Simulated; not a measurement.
# arsenene bilayer: electron bands in an electric field

Arsenene bilayer, a = 3.580 Å in the plane. Computed with PBE (a plane-wave cutoff of 420 eV and 18 × 18 × 1 k-points). The field stands at right angles to the layer. Each panel has its zero at its own valence-band top.

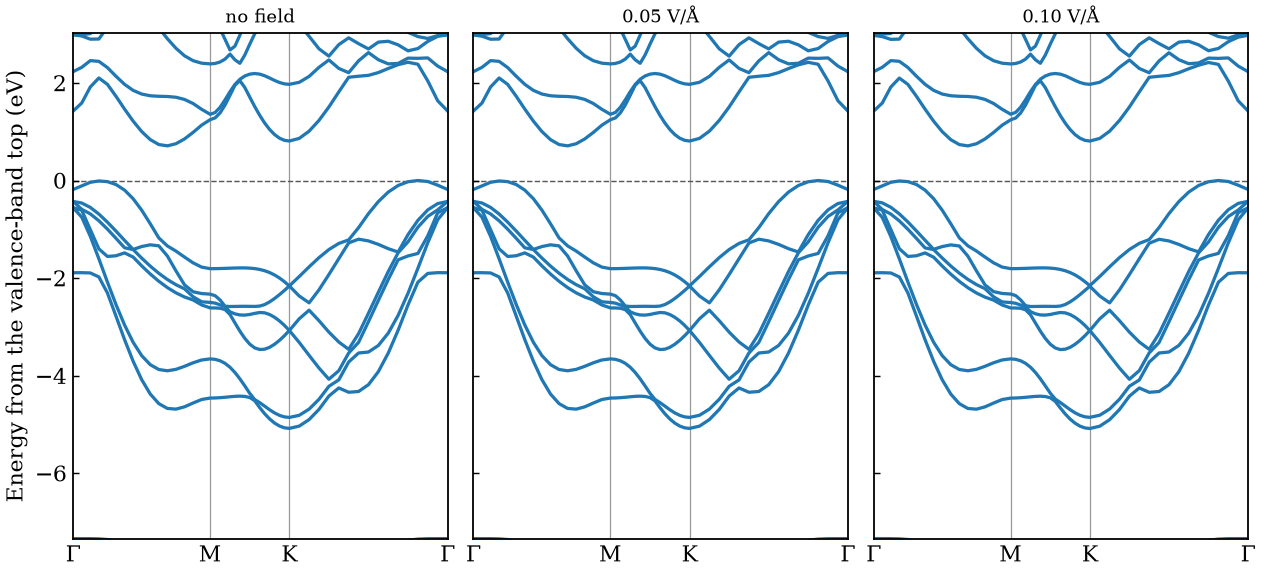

```
   field  gap on the path (eV)  smallest vertical gap (eV)                                     valence top                               conduction bottom
no field                  0.71                        1.59  between Γ and K (about 19 % of the way from Γ)  between M and Γ (about 31 % of the way from M)
0.05 V/Å                  0.71                        1.59  between Γ and K (about 19 % of the way from Γ)  between M and Γ (about 31 % of the way from M)
0.10 V/Å                  0.71                        1.59  between Γ and K (about 19 % of the way from Γ)  between M and Γ (about 31 % of the way from M)
```

The gap on this path changes by less than 0.01 eV. Gaps from PBE tend to fall short of measured ones, often by a third or more. The run leaves out spin–orbit coupling, which splits some of these bands by up to a few tenths of an eV.

What the underlying runs cost (PBE-D3(BJ), As, 4 atoms, k-mesh 18×18×1, cutoff 420 eV), all on 4 threads of Arm Neoverse V2, shared host:

| run | runs | wall time |
| --- | --- | --- |
| SCF, bands and DOS | 1 | 22 s |
| SCF and bands | 2 | 14 s each |
